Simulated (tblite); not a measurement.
# Run report: C4H13NSi, geometry relaxation (part 1 of 4)

- system: C4H13NSi
- method: GFN2-xTB geometry optimisation, gas phase (tblite 0.8.0)

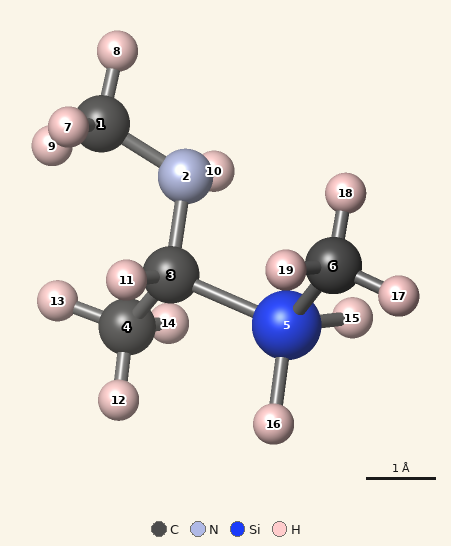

The input geometry (ball-and-stick view, seen at a tilt; atoms are numbered from 1 in the order of the input). Bond lengths as drawn: C–C 1.53 Å, C–H 1.09 to 1.11 Å, C–N 1.45 to 1.49 Å, C–Si 1.85 to 1.92 Å, H–N 1.01 Å and H–Si 1.49 to 1.50 Å.

The input
```
{"job": {"kind": "relax", "xc": "GFN2-xTB", "basis": "xTB"}, "charge": 0, "multiplicity": 1}
C     -2.159900     0.940900     0.421100
N     -0.923600     0.733900    -0.305400
C     -0.192600    -0.482300     0.155500
C     -0.845300    -1.754700    -0.397900
Si     1.640900    -0.301400    -0.373700
C      2.423500     1.183600     0.397900
H     -1.998200     1.023600     1.497000
H     -2.607900     1.893000     0.098500
H     -2.890900     0.147200     0.228900
H     -1.114300     0.671400    -1.293000
H     -0.184800    -0.520800     1.246600
H     -0.278400    -2.650100    -0.080700
H     -1.869200    -1.887400    -0.000900
H     -0.885300    -1.764200    -1.487600
H      1.712500    -0.196100    -1.863300
H      2.373800    -1.525400     0.040800
H      3.483100     1.267700     0.119000
H      1.927000     2.101600     0.091700
H      2.379900     1.128800     1.498100
```

The first line tells a small driver script what to run in tblite; the rest is the geometry in Å.

Run as:
```bash
OMP_NUM_THREADS=1 python <driver script> task.json out
```

Log
```
step      E/eV     max force
  0    -539.25808    1.514
  1    -539.33684    0.603
  2    -539.35152    0.372
  3    -539.36362    0.194
  4    -539.36799    0.163
  5    -539.37091    0.149
  6    -539.37278    0.139
  7    -539.37476    0.105
  8    -539.37619    0.089
  9    -539.37712    0.066
 10    -539.37770    0.053
 11    -539.37821    0.076
 12    -539.37880    0.065
 13    -539.37940    0.062
 14    -539.37993    0.053
 15    -539.38037    0.065
 16    -539.38077    0.068
 17    -539.38119    0.050
 18    -539.38166    0.054
 19    -539.38212    0.051
 20    -539.38251    0.046
 21    -539.38279    0.046
 22    -539.38304    0.043
 23    -539.38332    0.033
 24    -539.38362    0.037
 25    -539.38388    0.032
 26    -539.38406    0.032
 27    -539.38420    0.035
 28    -539.38434    0.028
 29    -539.38449    0.032
 30    -539.38464    0.027
 31    -539.38479    0.039
 32    -539.38494    0.039
 33    -539.38507    0.027
 34    -539.38518    0.023
 35    -539.38527    0.025
 36    -539.38536    0.026
 37    -539.38546    0.030
 38    -539.38558    0.029
 39    -539.38569    0.025
 40    -539.38578    0.021
 41    -539.38585    0.023
 42    -539.38593    0.020
 43    -539.38600    0.018
 44    -539.38606    0.023
 45    -539.38613    0.023
 46    -539.38620    0.023
 47    -539.38630    0.032
 48    -539.38642    0.036
 49    -539.38653    0.030
 50    -539.38662    0.021
 51    -539.38668    0.021
 52    -539.38673    0.024
 53    -539.38678    0.023
 54    -539.38683    0.017
 55    -539.38686    0.014
 56    -539.38689    0.017
 57    -539.38692    0.020
 58    -539.38696    0.020
 59    -539.38701    0.018
 60    -539.38704    0.018
 61    -539.38708    0.019
 62    -539.38712    0.019
 63    -539.38716    0.014
 64    -539.38719    0.012
 65    -539.38721    0.013
 66    -539.38723    0.012
 67    -539.38725    0.011
 68    -539.38727    0.009
```

Trajectory as extended XYZ (Å, eV, eV/Å), 43 of the 69 frames kept, from step=0 to step=68
```
19
Properties=species:S:1:pos:R:3:forces:R:3 step=0 energy=-539.25808
C    -2.1599    0.9409    0.4211   -0.3900   0.4370  -0.3540
N    -0.9236    0.7339   -0.3054    0.6260  -0.4080   1.3170
C    -0.1926   -0.4823    0.1555   -0.1740   0.2750  -1.0040
C    -0.8453   -1.7547   -0.3979   -0.0720  -0.7030   0.6260
Si    1.6409   -0.3014   -0.3737   -0.2780  -0.9460  -0.9420
C     2.4235    1.1836    0.3979    0.6780   0.8270   0.7710
H    -1.9982    1.0236    1.4970    0.2400  -0.1470  -0.1170
H    -2.6079    1.8930    0.0985    0.1110  -0.2110  -0.0090
H    -2.8909    0.1472    0.2289   -0.1650  -0.0300   0.1520
H    -1.1143    0.6714   -1.2930    0.0250  -0.1380  -0.1960
H    -0.1848   -0.5208    1.2466   -0.3920   0.1530   0.0020
H    -0.2784   -2.6501   -0.0807   -0.1790   0.4540  -0.1560
H    -1.8692   -1.8874   -0.0009    0.3950   0.1330  -0.2510
H    -0.8853   -1.7642   -1.4876    0.0330   0.1590   0.1350
H     1.7125   -0.1961   -1.8633   -0.0280  -0.0540   0.3750
H     2.3738   -1.5254    0.0408   -0.1230   0.1480  -0.0700
H     3.4831    1.2677    0.1190   -0.3930  -0.0160   0.1070
H     1.9270    2.1016    0.0917    0.0440  -0.0380   0.0710
H     2.3799    1.1288    1.4981    0.0430   0.1050  -0.4580
19
Properties=species:S:1:pos:R:3:forces:R:3 step=2 energy=-539.35152
C    -2.1675    0.9474    0.4163    0.0120  -0.0670  -0.0180
N    -0.9121    0.7263   -0.2843   -0.0140  -0.0070   0.1300
C    -0.1966   -0.4802    0.1373    0.0020  -0.1490  -0.0450
C    -0.8473   -1.7679   -0.3878    0.0030   0.0200  -0.0300
Si    1.6372   -0.3193   -0.3945    0.0450   0.0180  -0.0810
C     2.4343    1.1974    0.4106   -0.1210  -0.1110  -0.1160
H    -1.9922    1.0194    1.4922    0.1170  -0.0850  -0.0960
H    -2.6058    1.8905    0.0962    0.0290   0.0470  -0.1230
H    -2.8958    0.1470    0.2332   -0.1270   0.0260   0.0950
H    -1.1102    0.6688   -1.2871    0.1830  -0.0070   0.3060
H    -0.1957   -0.5161    1.2413   -0.2330   0.1090  -0.2690
H    -0.2805   -2.6415   -0.0830    0.0930  -0.0190   0.0490
H    -1.8611   -1.8843   -0.0064   -0.0200   0.0210  -0.0320
H    -0.8846   -1.7603   -1.4810    0.0020   0.0490   0.1520
H     1.7119   -0.1977   -1.8554   -0.0030  -0.0380  -0.0360
H     2.3704   -1.5224    0.0388   -0.0570  -0.0090  -0.0490
H     3.4764    1.2682    0.1215    0.0370   0.0530   0.0330
H     1.9281    2.1020    0.0939    0.0170   0.0690   0.0600
H     2.3813    1.1321    1.4906    0.0350   0.0800   0.0670
19
Properties=species:S:1:pos:R:3:forces:R:3 step=3 energy=-539.36362
C    -2.1689    0.9464    0.4152    0.0240  -0.0490  -0.0150
N    -0.9101    0.7244   -0.2771   -0.0310   0.0110   0.1050
C    -0.1977   -0.4848    0.1322    0.0650  -0.0440   0.0380
C    -0.8478   -1.7702   -0.3869    0.0400   0.0470   0.0030
Si    1.6380   -0.3228   -0.4021   -0.0040   0.1250   0.1480
C     2.4328    1.1968    0.4097   -0.1070  -0.1220  -0.1050
H    -1.9872    1.0158    1.4878    0.0740  -0.0460  -0.0020
H    -2.6045    1.8916    0.0917    0.0560  -0.0080  -0.0880
H    -2.9009    0.1478    0.2371   -0.1020   0.0270   0.0620
H    -1.1032    0.6681   -1.2746    0.1320   0.0350   0.0430
H    -0.2055   -0.5115    1.2313   -0.1450   0.0410  -0.0920
H    -0.2780   -2.6401   -0.0820    0.0930  -0.0660   0.0610
H    -1.8597   -1.8829   -0.0087   -0.1080  -0.0130   0.0240
H    -0.8843   -1.7579   -1.4742   -0.0060   0.0100  -0.0490
H     1.7116   -0.1993   -1.8544    0.0060  -0.0260  -0.1850
H     2.3678   -1.5220    0.0368   -0.0270  -0.0540  -0.0420
H     3.4761    1.2700    0.1231    0.0200   0.0420   0.0210
H     1.9289    2.1043    0.0963    0.0070   0.0470   0.0420
H     2.3828    1.1355    1.4912    0.0140   0.0460   0.0300
19
Properties=species:S:1:pos:R:3:forces:R:3 step=5 energy=-539.37091
C    -2.1697    0.9442    0.4145    0.0060  -0.0180   0.0160
N    -0.9088    0.7229   -0.2688    0.0020  -0.0080  -0.0160
C    -0.1961   -0.4881    0.1301   -0.0070   0.0380   0.0500
C    -0.8469   -1.7716   -0.3856   -0.0010  -0.0240  -0.0080
Si    1.6377   -0.3211   -0.4025   -0.0200   0.0290   0.0120
C     2.4291    1.1940    0.4069    0.0170   0.0550   0.0270
H    -1.9807    1.0114    1.4852    0.0170  -0.0060   0.0440
H    -2.6005    1.8912    0.0849    0.0680  -0.0460  -0.0360
H    -2.9090    0.1496    0.2426   -0.0540   0.0250   0.0300
H    -1.0923    0.6698   -1.2654    0.0900   0.0730  -0.0940
H    -0.2185   -0.5072    1.2229   -0.0510  -0.0250   0.1190
H    -0.2729   -2.6412   -0.0788    0.0190  -0.0090   0.0260
H    -1.8626   -1.8826   -0.0093   -0.0150  -0.0200   0.0150
H    -0.8843   -1.7560   -1.4725    0.0010  -0.0230  -0.0650
H     1.7116   -0.2017   -1.8614   -0.0030  -0.0270  -0.0730
H     2.3647   -1.5241    0.0334   -0.0250  -0.0390  -0.0420
H     3.4754    1.2728    0.1252   -0.0320   0.0120   0.0030
H     1.9298    2.1073    0.0999   -0.0030   0.0060   0.0190
H     2.3842    1.1396    1.4913   -0.0080   0.0070  -0.0270
19
Properties=species:S:1:pos:R:3:forces:R:3 step=6 energy=-539.37278
C    -2.1697    0.9430    0.4148    0.0050  -0.0080   0.0170
N    -0.9086    0.7224   -0.2672    0.0060  -0.0170  -0.0450
C    -0.1957   -0.4882    0.1309   -0.0410   0.0200   0.0440
C    -0.8466   -1.7724   -0.3855   -0.0110  -0.0320  -0.0110
Si    1.6372   -0.3197   -0.4019   -0.0110  -0.0170  -0.0600
C     2.4283    1.1942    0.4065    0.0340   0.0800   0.0450
H    -1.9785    1.0101    1.4855    0.0000   0.0040   0.0310
H    -2.5977    1.8900    0.0820    0.0570  -0.0380  -0.0170
H    -2.9127    0.1508    0.2448   -0.0300   0.0210   0.0220
H    -1.0870    0.6721   -1.2649    0.0760   0.0760  -0.0840
H    -0.2233   -0.5066    1.2234   -0.0270  -0.0360   0.1310
H    -0.2709   -2.6419   -0.0772   -0.0120   0.0220   0.0060
H    -1.8640   -1.8830   -0.0091    0.0360  -0.0190  -0.0020
H    -0.8843   -1.7560   -1.4737    0.0070  -0.0300  -0.0200
H     1.7116   -0.2030   -1.8653   -0.0090  -0.0270   0.0020
H     2.3633   -1.5258    0.0314   -0.0320  -0.0180  -0.0450
H     3.4745    1.2739    0.1259   -0.0230   0.0080  -0.0060
H     1.9299    2.1084    0.1013   -0.0130   0.0130   0.0070
H     2.3844    1.1409    1.4908   -0.0130  -0.0020  -0.0150
19
Properties=species:S:1:pos:R:3:forces:R:3 step=8 energy=-539.37619
C    -2.1690    0.9402    0.4159    0.0100   0.0090  -0.0100
N    -0.9083    0.7204   -0.2663    0.0040  -0.0320  -0.0290
C    -0.1971   -0.4885    0.1353   -0.0330  -0.0360   0.0160
C    -0.8463   -1.7746   -0.3860    0.0000   0.0000   0.0040
Si    1.6358   -0.3174   -0.4036   -0.0090  -0.0380  -0.0630
C     2.4274    1.1976    0.4071    0.0010   0.0250   0.0070
H    -1.9745    1.0078    1.4874   -0.0190   0.0180  -0.0200
H    -2.5896    1.8863    0.0759    0.0120   0.0160   0.0180
H    -2.9207    0.1541    0.2503    0.0240   0.0070   0.0060
H    -1.0727    0.6808   -1.2682    0.0390   0.0550  -0.0070
H    -0.2339   -0.5075    1.2303    0.0100  -0.0370   0.0320
H    -0.2679   -2.6420   -0.0740   -0.0380   0.0340  -0.0200
H    -1.8644   -1.8851   -0.0089    0.0640  -0.0240  -0.0210
H    -0.8838   -1.7579   -1.4762    0.0180  -0.0300   0.0560
H     1.7109   -0.2070   -1.8722   -0.0200  -0.0180   0.0850
H     2.3585   -1.5296    0.0249   -0.0350   0.0170  -0.0470
H     3.4725    1.2767    0.1265    0.0140   0.0130  -0.0200
H     1.9293    2.1117    0.1043   -0.0250   0.0320  -0.0090
H     2.3841    1.1433    1.4901   -0.0170  -0.0130   0.0240
19
Properties=species:S:1:pos:R:3:forces:R:3 step=10 energy=-539.37770
C    -2.1679    0.9395    0.4155    0.0080   0.0160  -0.0230
N    -0.9080    0.7179   -0.2669    0.0090  -0.0070   0.0220
C    -0.1989   -0.4903    0.1383    0.0170  -0.0200  -0.0050
C    -0.8459   -1.7754   -0.3858    0.0130   0.0060   0.0150
Si    1.6343   -0.3176   -0.4062   -0.0190   0.0160   0.0470
C     2.4268    1.2001    0.4073   -0.0240  -0.0160  -0.0190
H    -1.9737    1.0080    1.4872   -0.0090   0.0200  -0.0290
H    -2.5853    1.8857    0.0743   -0.0090   0.0400   0.0170
H    -2.9229    0.1560    0.2529    0.0300  -0.0030  -0.0090
H    -1.0641    0.6879   -1.2707    0.0210   0.0250   0.0270
H    -0.2379   -0.5103    1.2351    0.0170  -0.0250  -0.0380
H    -0.2683   -2.6408   -0.0735    0.0010  -0.0200  -0.0020
H    -1.8619   -1.8876   -0.0096   -0.0060  -0.0250  -0.0030
H    -0.8825   -1.7605   -1.4749    0.0200  -0.0140   0.0210
H     1.7093   -0.2098   -1.8714   -0.0230  -0.0060   0.0280
H     2.3545   -1.5306    0.0191   -0.0150   0.0010  -0.0350
H     3.4722    1.2789    0.1257   -0.0070   0.0150  -0.0100
H     1.9276    2.1148    0.1052   -0.0110   0.0060  -0.0010
H     2.3828    1.1435    1.4909   -0.0130  -0.0100  -0.0030
19
Properties=species:S:1:pos:R:3:forces:R:3 step=11 energy=-539.37821
C    -2.1674    0.9399    0.4147    0.0030   0.0180  -0.0170
N    -0.9076    0.7167   -0.2666    0.0150   0.0140   0.0330
C    -0.1992   -0.4915    0.1390    0.0210  -0.0010  -0.0090
C    -0.8454   -1.7755   -0.3853    0.0090  -0.0110   0.0120
Si    1.6332   -0.3176   -0.4061   -0.0150   0.0310   0.0680
C     2.4261    1.2007    0.4070   -0.0210  -0.0120  -0.0140
H    -1.9739    1.0087    1.4863   -0.0030   0.0190  -0.0170
H    -2.5843    1.8867    0.0744   -0.0080   0.0350   0.0090
H    -2.9225    0.1564    0.2535    0.0230  -0.0040  -0.0170
H    -1.0609    0.6910   -1.2708    0.0180   0.0130   0.0260
H    -0.2384   -0.5120    1.2357    0.0160  -0.0200  -0.0370
H    -0.2687   -2.6408   -0.0736    0.0200  -0.0410   0.0100
H    -1.8609   -1.8892   -0.0101   -0.0300  -0.0210   0.0070
H    -0.8815   -1.7618   -1.4736    0.0180  -0.0060  -0.0070
H     1.7082   -0.2109   -1.8698   -0.0230   0.0000  -0.0020
H     2.3528   -1.5308    0.0163   -0.0040  -0.0120  -0.0260
H     3.4719    1.2799    0.1251   -0.0250   0.0120  -0.0040
H     1.9267    2.1160    0.1053   -0.0050  -0.0090   0.0040
H     2.3820    1.1432    1.4911   -0.0100  -0.0060  -0.0200
19
Properties=species:S:1:pos:R:3:forces:R:3 step=13 energy=-539.37940
C    -2.1661    0.9419    0.4123   -0.0050   0.0190   0.0110
N    -0.9053    0.7153   -0.2641    0.0250   0.0510   0.0250
C    -0.1993   -0.4942    0.1403   -0.0080   0.0190  -0.0070
C    -0.8441   -1.7775   -0.3836   -0.0090  -0.0470  -0.0070
Si    1.6301   -0.3160   -0.4031    0.0090   0.0110   0.0200
C     2.4234    1.2021    0.4061   -0.0040   0.0130   0.0100
H    -1.9742    1.0115    1.4833    0.0050   0.0160   0.0200
H    -2.5818    1.8908    0.0748   -0.0010   0.0050  -0.0120
H    -2.9207    0.1576    0.2537    0.0090   0.0060  -0.0370
H    -1.0513    0.6993   -1.2692    0.0130  -0.0070   0.0160
H    -0.2394   -0.5172    1.2356    0.0110  -0.0070   0.0070
H    -0.2681   -2.6432   -0.0729    0.0340  -0.0450   0.0250
H    -1.8601   -1.8941   -0.0108   -0.0330  -0.0080   0.0120
H    -0.8779   -1.7653   -1.4712    0.0100   0.0020  -0.0400
H     1.7037   -0.2135   -1.8662   -0.0250   0.0140  -0.0260
H     2.3482   -1.5321    0.0077    0.0170  -0.0280   0.0010
H     3.4694    1.2832    0.1235   -0.0380   0.0010   0.0010
H     1.9241    2.1183    0.1061   -0.0080  -0.0200   0.0060
H     2.3796    1.1423    1.4902   -0.0020   0.0050  -0.0230
19
Properties=species:S:1:pos:R:3:forces:R:3 step=15 energy=-539.38037
C    -2.1651    0.9448    0.4109    0.0060   0.0130   0.0240
N    -0.9018    0.7171   -0.2604    0.0170   0.0220   0.0090
C    -0.2001   -0.4960    0.1413   -0.0200  -0.0060   0.0070
C    -0.8435   -1.7819   -0.3827   -0.0090  -0.0210  -0.0150
Si    1.6280   -0.3144   -0.3999    0.0150  -0.0380  -0.0510
C     2.4205    1.2038    0.4056   -0.0050   0.0070   0.0110
H    -1.9741    1.0150    1.4820   -0.0040   0.0110   0.0320
H    -2.5796    1.8948    0.0742    0.0020  -0.0110  -0.0210
H    -2.9186    0.1593    0.2514    0.0110   0.0220  -0.0390
H    -1.0417    0.7064   -1.2663    0.0060  -0.0070   0.0120
H    -0.2398   -0.5222    1.2359    0.0030   0.0020   0.0290
H    -0.2656   -2.6479   -0.0706    0.0030   0.0050   0.0120
H    -1.8611   -1.8990   -0.0108    0.0100  -0.0060  -0.0070
H    -0.8741   -1.7684   -1.4712    0.0000  -0.0100  -0.0120
H     1.6981   -0.2148   -1.8646   -0.0240   0.0230  -0.0120
H     2.3452   -1.5351    0.0001    0.0210  -0.0150   0.0150
H     3.4651    1.2863    0.1219   -0.0060  -0.0020  -0.0060
H     1.9209    2.1195    0.1072   -0.0270  -0.0010  -0.0020
H     2.3773    1.1420    1.4886    0.0020   0.0120   0.0150
```

Cost: the GFN2-xTB geometry optimisation behind this (19 atoms in its input) needed 0.71 s on one thread of Arm Neoverse N1, with a peak memory of 0.18 GiB. The host was shared with other jobs, which can slow a run.
